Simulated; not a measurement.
Run report: Li$_{4}$SiN, geometry relaxation (part 1 of 2)

The run: geometry relaxation of Li$_{4}$SiN (P4/mmm, 6 atoms in the cell). Method and program: DFT PBE, scalar-relativistic, plane waves, PAW, no spin polarisation.

The structure was made by a generator, so it may or may not be a known phase. Figures and captions count atoms from 1; the log counts them from 0 in places.

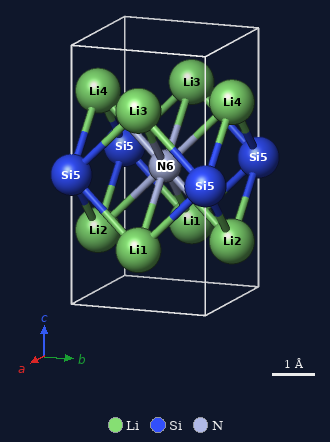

Figure 1. The structure as given in the input (ball-and-stick view of the cell of the calculation, seen slightly off an axis; atoms are numbered from 1 in the order of the input). An atom can appear more than once, as a periodic image.

Input:
```yaml
crystal:
  lattice:
    - [3.4641204062, 0.0, 0.0]
    - [0.0, 3.4641204062, 0.0]
    - [0.0, 0.0, 6.3740160278]
  atoms:
    - { symbol: Li, position: [0.0, 0.5, 0.2310040512] }
    - { symbol: Li, position: [0.5, 0.0, 0.2310040512] }
    - { symbol: Li, position: [0.0, 0.5, 0.7689959488] }
    - { symbol: Li, position: [0.5, 0.0, 0.7689959488] }
    - { symbol: Si, position: [0.0, 0.0, 0.5] }
    - { symbol: "N", position: [0.5, 0.5, 0.5] }
basis:
  ecutwfc: 420
kpoints:
  mp_grid: { grid: [6, 6, 4] }
hamiltonian:
  xc: pbe
scf:
  occupations: { method: gaussian, width: 0.1 }
  lower_state_search: "off"
output:
  forces: true
  stress: true
  eigenvalues: true
relax:
  adjacent_minimum: "off"
  f_tol: 0.04
  max_steps: 70
  cell: { stress_tol: 0.4 }
```

Machine: 1 thread of Intel Xeon (Granite Rapids), 192 GiB of memory available, shared host.

Launched with:
```bash
dft run input.yaml --threads 1 --pin off --max-ram 2560MiB --backend cpu --events-out ev --progress --plain --runs-dir out
```

The program's output:
```
Engine: dft, x86_64-unknown-linux-gnu
Pseudopotentials: kind: paw
Pseudopotential: Li, paw, valence charge 3, recommended cutoff 420 eV (normal), Li.paw
Pseudopotential: Si, paw, valence charge 4, recommended cutoff 420 eV (normal), Si.paw
Pseudopotential: N, paw, valence charge 5, recommended cutoff 420 eV (normal), N.paw
Functional definition: PBE
  parameter kappa = 0.804
  parameter beta = 0.06672455060314922
  exchange = pbe_x(kappa = kappa, mu = beta*pi^2/3)
  correlation = pbe_c(beta = beta)
Crystal: 6 atoms, lattice volume = 76.489 Å³
Basis set: ecut = 420 eV, 1481 PW (Γ), exchange–correlation on 48×48×90 points (8 copies of the dense FFT grid, shifted against one another)
Bands: 17, of which v1, the nominal top of the filled ones, is band 11 counted from 1 (10 counted from 0)
Symmetry: 16 space group operations
Space group: P4/mmm (ITA 123), of the structure as read, at distance tolerance 4.2e-5 Å
k-points: 30 of 144
Non-local potential: Li, projectors of the file, l = 0: 3, l = 1: 2, l = 2: 1
Non-local potential: Si, projectors of the file, l = 0: 2, l = 1: 2, l = 2: 2
Non-local potential: N, projectors of the file, l = 0: 2, l = 1: 2, l = 2: 1
PAW form: soft (Blöchl's): semilocal exchange-correlation on the pseudo side does not see the compensation charge
PAW one-centre angular grid: Li, 110 points (default); XC on 64 Gauss nodes
PAW one-centre angular grid: Si, 110 points (default); XC on 64 Gauss nodes
PAW one-centre angular grid: N, 110 points (default); XC on 64 Gauss nodes
Initial density: superposition of atomic densities (neutral atoms: chi_scale 0, normalization atom), corrected by the library's trained network
Initial wavefunctions: pseudopotential atomic-orbital guess
Functional: x = pbe(κ = 0.804, μ = 0.2195149727645171), c = pbe(β = 0.06672455060314922)
SCF iter   1: F=—  HF=-1837.498449 eV  |F-HF|=—  |Δ(HF+E_count)|=         —  Δρ=4.51e-3  dr2=3.05e-2  ethr=1.77e-3  ⟨swp⟩=5.5  Hψ=2765  notcnv=0
preconditioner: auto → Kerker (q_TF=auto, 2.200 Å⁻¹)  [metal: Δε(μ)=0.033 eV  Ē_g=8.857 eV  σ=0.100 eV  W_gap=0.18  n_scr=16 (ndim 8)  ℏωp=15.3 eV  f_vac=0.000  D(μ)=1.44/eV (n_scr^D=6)]
SCF iter   2: F=—  HF=-1837.493521 eV  |F-HF|=—  |Δ(HF+E_count)|=   4.93e-3  Δρ=2.87e-3  dr2=1.33e-2  ethr=1.45e-4  ⟨swp⟩=1.0  Hψ=750  notcnv=0
SCF iter   3: F=—  HF=-1837.490296 eV  |F-HF|=—  |Δ(HF+E_count)|=   3.22e-3  Δρ=4.67e-4  dr2=1.49e-4  ethr=6.34e-5  ⟨swp⟩=2.1  Hψ=584  notcnv=0
SCF iter   4: F=—  HF=-1837.490289 eV  |F-HF|=—  |Δ(HF+E_count)|=   7.22e-6  Δρ=1.32e-4  dr2=1.91e-5  ethr=7.08e-7  ⟨swp⟩=1.7  Hψ=517  notcnv=0
SCF iter   5: F=—  HF=-1837.490295 eV  |F-HF|=—  |Δ(HF+E_count)|=   6.52e-6  Δρ=2.48e-5  dr2=5.66e-7  ethr=9.10e-8  ⟨swp⟩=1.9  Hψ=585  notcnv=0
SCF iter   6: F=-1837.490295 eV  HF=-1837.490295 eV  |F-HF|=4.28e-10  |Δ(HF+E_count)|=   5.90e-8  Δρ=4.53e-6  dr2=1.92e-8  ethr=4.76e-10  ⟨swp⟩=7.9  Hψ=2368  notcnv=0
SCF 1 converged in 6 iterations: F = -1837.490295 eV  dr2 = 1.92e-8
  greatest PAW one-centre occupation: 1.000 electrons in one spin orbital (limit 2), on the Li atom at site 3 (counted from 0), in its partial waves of l = 0
relax step   1: F+E_penalty+E_count = -1837.49029547 eV  Δ(F+E_penalty+E_count) = +0.000e0 eV  max|allowed force component| = 8.416e-2 eV/Å  Δτ_max = 0.0000 Å  P = +0.466 GPa  Ω = 76.489 Å³  (6 SCF iters, dr2 threshold 1.00e-7 eV, accepted)
Crystal: 6 atoms, lattice volume = 75.536 Å³
Basis set: ecut = 420 eV, 1457 PW (Γ), exchange–correlation on 48×48×90 points (8 copies of the dense FFT grid, shifted against one another)
Initial density: handed on by an earlier stage of this run
Initial wavefunctions: those handed on with the density
iter 1 solved again at ethr=4.13e-4 eV; its pass at ethr=3.10e-3 eV (dr2=8.68e-2 eV) is discarded
SCF iter   1: F=—  HF=-1837.507841 eV  |F-HF|=—  |Δ(HF+E_count)|=         —  Δρ=5.25e-3  dr2=8.90e-2  ethr=4.13e-4  ⟨swp⟩=1.0  Hψ=3040  notcnv=0
preconditioner: auto → Kerker (q_TF=auto, 2.204 Å⁻¹)  [metal: Δε(μ)=0.062 eV  Ē_g=8.776 eV  σ=0.100 eV  W_gap=0.34  n_scr=16 (ndim 8)  ℏωp=15.4 eV  f_vac=0.000  D(μ)=1.90/eV (n_scr^D=16)]
SCF iter   2: F=—  HF=-1837.498330 eV  |F-HF|=—  |Δ(HF+E_count)|=   9.51e-3  Δρ=2.69e-3  dr2=3.36e-2  ethr=4.13e-4  ⟨swp⟩=1.0  Hψ=510  notcnv=0
SCF iter   3: F=—  HF=-1837.491968 eV  |F-HF|=—  |Δ(HF+E_count)|=   6.36e-3  Δρ=6.42e-4  dr2=1.57e-3  ethr=1.60e-4  ⟨swp⟩=1.3  Hψ=519  notcnv=0
SCF iter   4: F=—  HF=-1837.491557 eV  |F-HF|=—  |Δ(HF+E_count)|=   4.11e-4  Δρ=1.73e-4  dr2=2.90e-5  ethr=7.49e-6  ⟨swp⟩=1.8  Hψ=621  notcnv=0
SCF iter   5: F=—  HF=-1837.491573 eV  |F-HF|=—  |Δ(HF+E_count)|=   1.60e-5  Δρ=3.23e-5  dr2=1.83e-6  ethr=1.38e-7  ⟨swp⟩=2.1  Hψ=674  notcnv=0
SCF iter   6: F=-1837.491573 eV  HF=-1837.491573 eV  |F-HF|=2.63e-8  |Δ(HF+E_count)|=   3.68e-7  Δρ=7.64e-6  dr2=8.27e-8  ethr=2.62e-9  ⟨swp⟩=6.0  Hψ=2204  notcnv=0
SCF 2 converged in 6 iterations: F = -1837.491573 eV  dr2 = 8.27e-8
relax step   2: F+E_penalty+E_count = -1837.49157283 eV  Δ(F+E_penalty+E_count) = -1.277e-3 eV  max|allowed force component| = 2.280e-2 eV/Å  Δτ_max = 0.0381 Å  P = +0.285 GPa  Ω = 75.536 Å³  energy of the carried Pulay correction = +7.419e-4 eV  (6 SCF iters, dr2 threshold 5.50e-7 eV, accepted)
Crystal: 6 atoms, lattice volume = 76.709 Å³
Basis set: ecut = 420 eV, 1489 PW (Γ), exchange–correlation on 48×48×90 points (8 copies of the dense FFT grid, shifted against one another)
iter 1 solved again at ethr=3.49e-5 eV; its pass at ethr=3.10e-3 eV (dr2=7.34e-3 eV) is discarded
SCF iter   1: F=—  HF=-1837.494581 eV  |F-HF|=—  |Δ(HF+E_count)|=         —  Δρ=1.69e-3  dr2=7.77e-3  ethr=3.49e-5  ⟨swp⟩=1.0  Hψ=3059  notcnv=0
preconditioner: auto → none  [insulator: Δε(μ)=0.113 eV  Ē_g=8.816 eV  σ=0.100 eV  W_gap=0.52  n_scr=16 (ndim 8)  ℏωp=15.3 eV  f_vac=0.000  D(μ)=1.41/eV (n_scr^D=6)  ε∞_Penn≈4.0]
SCF iter   2: F=—  HF=-1837.493289 eV  |F-HF|=—  |Δ(HF+E_count)|=   1.29e-3  Δρ=6.09e-4  dr2=5.76e-4  ethr=3.49e-5  ⟨swp⟩=1.7  Hψ=534  notcnv=0
SCF iter   3: F=—  HF=-1837.493196 eV  |F-HF|=—  |Δ(HF+E_count)|=   9.25e-5  Δρ=3.14e-4  dr2=7.89e-5  ethr=2.74e-6  ⟨swp⟩=1.8  Hψ=551  notcnv=0
SCF iter   4: F=—  HF=-1837.493192 eV  |F-HF|=—  |Δ(HF+E_count)|=   3.66e-6  Δρ=6.39e-5  dr2=2.55e-6  ethr=3.76e-7  ⟨swp⟩=1.3  Hψ=535  notcnv=0
iter 5 did not close the SCF: its close was put off for the readings that it lacked (scf_convergence_deferred on its scf_iter line)
SCF iter   5: F=-1837.493193 eV  HF=-1837.493193 eV  |F-HF|=1.85e-8  |Δ(HF+E_count)|=   4.91e-7  Δρ=7.22e-6  dr2=1.80e-8  ethr=1.21e-8  ⟨swp⟩=2.1  Hψ=608  notcnv=0
SCF iter   6: F=-1837.493193 eV  HF=-1837.493193 eV  |F-HF|=1.99e-10  |Δ(HF+E_count)|=   2.51e-8  Δρ=7.48e-7  dr2=2.60e-10  ethr=8.55e-11  ⟨swp⟩=1.3  Hψ=1469  notcnv=0
SCF 3 converged in 6 iterations: F = -1837.493193 eV  dr2 = 2.60e-10
relax step   3: F+E_penalty+E_count = -1837.49319301 eV  Δ(F+E_penalty+E_count) = -1.620e-3 eV  max|allowed force component| = 2.581e-2 eV/Å  Δτ_max = 0.0110 Å  P = -0.300 GPa  Ω = 76.709 Å³  energy of the carried Pulay correction = -1.700e-4 eV  (6 SCF iters, dr2 threshold 6.00e-7 eV, accepted)
Crystal: 6 atoms, lattice volume = 76.387 Å³
iter 1 solved again at ethr=4.04e-6 eV; its pass at ethr=3.10e-3 eV (dr2=8.48e-4 eV) is discarded
SCF iter   1: F=—  HF=-1837.494389 eV  |F-HF|=—  |Δ(HF+E_count)|=         —  Δρ=5.56e-4  dr2=8.49e-4  ethr=4.04e-6  ⟨swp⟩=2.0  Hψ=2770  notcnv=0
preconditioner: auto → none  [insulator: Δε(μ)=0.128 eV  Ē_g=8.822 eV  σ=0.100 eV  W_gap=0.56  n_scr=16 (ndim 8)  ℏωp=15.3 eV  f_vac=0.000  D(μ)=1.39/eV (n_scr^D=6)  ε∞_Penn≈4.0]
SCF iter   2: F=—  HF=-1837.494208 eV  |F-HF|=—  |Δ(HF+E_count)|=   1.82e-4  Δρ=1.40e-4  dr2=7.44e-5  ethr=4.04e-6  ⟨swp⟩=1.9  Hψ=553  notcnv=0
SCF iter   3: F=—  HF=-1837.494201 eV  |F-HF|=—  |Δ(HF+E_count)|=   6.46e-6  Δρ=7.61e-5  dr2=2.17e-6  ethr=3.54e-7  ⟨swp⟩=2.2  Hψ=611  notcnv=0
iter 4 did not close the SCF: its close was put off for the readings that it lacked (scf_convergence_deferred on its scf_iter line)
SCF iter   4: F=-1837.494201 eV  HF=-1837.494201 eV  |F-HF|=7.98e-9  |Δ(HF+E_count)|=   3.71e-7  Δρ=8.49e-6  dr2=4.43e-8  ethr=1.04e-8  ⟨swp⟩=2.4  Hψ=748  notcnv=0
iter 5 did not close the SCF: its close was put off for the readings that it lacked (scf_convergence_deferred on its scf_iter line)
SCF iter   5: F=-1837.494201 eV  HF=-1837.494201 eV  |F-HF|=2.02e-9  |Δ(HF+E_count)|=   2.00e-8  Δρ=1.94e-6  dr2=4.12e-9  ethr=2.11e-10  ⟨swp⟩=2.9  Hψ=829  notcnv=0
SCF iter   6: F=-1837.494201 eV  HF=-1837.494201 eV  |F-HF|=3.73e-11  |Δ(HF+E_count)|=  1.34e-10  Δρ=4.16e-7  dr2=1.03e-10  ethr=1.96e-11  ⟨swp⟩=1.0  Hψ=1174  notcnv=0
SCF 4 converged in 6 iterations: F = -1837.494201 eV  dr2 = 1.03e-10
relax step   4: F+E_penalty+E_count = -1837.49420088 eV  Δ(F+E_penalty+E_count) = -1.008e-3 eV  max|allowed force component| = 3.588e-4 eV/Å  Δτ_max = 0.0036 Å  P = -0.001 GPa  Ω = 76.387 Å³  energy of the carried Pulay correction = +7.862e-5 eV  (6 SCF iters, dr2 threshold 6.00e-7 eV, accepted)
Initial wavefunctions: pseudopotential atomic-orbital guess (no wavefunctions were taken with the density)
iter 1 solved again at ethr=2.52e-7 eV; its pass at ethr=3.10e-3 eV (dr2=5.30e-5 eV) is discarded
SCF iter   1: F=—  HF=-1837.494117 eV  |F-HF|=—  |Δ(HF+E_count)|=         —  Δρ=4.86e-6  dr2=4.37e-9  ethr=2.52e-7  ⟨swp⟩=2.6  Hψ=3877  notcnv=0
eigensolver tolerance schedule: the retry pair's looser diagonalisation over-reported the residual by 12113.19 of it (diagonalisation noise at 70.94 of the residual, at the tolerance the schedule requests for it); recorded, not acted on — ethr = c·dr2/N_el stays at c = 1.0e-1
preconditioner: auto → none  [insulator: Δε(μ)=0.129 eV  Ē_g=8.815 eV  σ=0.100 eV  W_gap=0.53  n_scr=16 (ndim 8)  ℏωp=15.3 eV  f_vac=0.000  D(μ)=1.41/eV (n_scr^D=6)  ε∞_Penn≈4.0]
SCF iter   2: F=—  HF=-1837.494127 eV  |F-HF|=—  |Δ(HF+E_count)|=   1.08e-5  Δρ=2.43e-6  dr2=2.05e-9  ethr=2.08e-11  ⟨swp⟩=3.3  Hψ=980  notcnv=0
iter 3 did not close the SCF: its close was put off for the readings that it lacked (scf_convergence_deferred on its scf_iter line)
SCF iter   3: F=-1837.494127 eV  HF=-1837.494127 eV  |F-HF|=1.35e-9  |Δ(HF+E_count)|=   2.13e-9  Δρ=1.33e-6  dr2=1.94e-10  ethr=9.75e-12  ⟨swp⟩=1.7  Hψ=573  notcnv=0
iter 4 did not close the SCF: its close was put off for the readings that it lacked (scf_convergence_deferred on its scf_iter line)
SCF iter   4: F=-1837.494127 eV  HF=-1837.494127 eV  |F-HF|=7.98e-11  |Δ(HF+E_count)|=   1.33e-9  Δρ=3.13e-7  dr2=1.44e-11  ethr=1.00e-12  ⟨swp⟩=2.0  Hψ=702  notcnv=0
iter 5 did not close the SCF: its close was put off for the readings that it lacked (scf_convergence_deferred on its scf_iter line)
SCF iter   5: F=-1837.494127 eV  HF=-1837.494127 eV  |F-HF|=1.59e-12  |Δ(HF+E_count)|=  8.30e-11  Δρ=6.55e-8  dr2=1.33e-12  ethr=1.00e-12  ⟨swp⟩=1.0  Hψ=510  notcnv=0
iter 6 did not close the SCF: its close was put off for the readings that it lacked (scf_convergence_deferred on its scf_iter line)
SCF iter   6: F=-1837.494127 eV  HF=-1837.494127 eV  |F-HF|=4.55e-13  |Δ(HF+E_count)|=  2.73e-12  Δρ=1.00e-8  dr2=3.64e-14  ethr=1.00e-12  ⟨swp⟩=1.0  Hψ=510  notcnv=0
SCF iter   7: F=-1837.494127 eV  HF=-1837.494127 eV  |F-HF|=2.27e-13  |Δ(HF+E_count)|=  2.27e-13  Δρ=2.96e-9  dr2=4.79e-15  ethr=1.00e-12  ⟨swp⟩=1.0  Hψ=1140  notcnv=0
SCF 5 converged in 7 iterations: F = -1837.494127 eV  dr2 = 4.79e-15
relax step   5: F+E_penalty+E_count = -1837.49412749 eV  Δ(F+E_penalty+E_count) = +7.339e-5 eV  max|allowed force component| = 3.653e-4 eV/Å  Δτ_max = 0.0000 Å  P = -0.003 GPa  Ω = 76.387 Å³  stress off target by 6.33e-3 GPa  SCF on the basis re-selected at this cell (its energy is not comparable with the rows above)  (7 SCF iters)
```

Time and hardware: the PBE cell relaxation behind this (6 atoms in its input) took 8.1 s on one thread of Intel Xeon 6975P-C (Granite Rapids). The machine was shared with other jobs. The program was a development build.
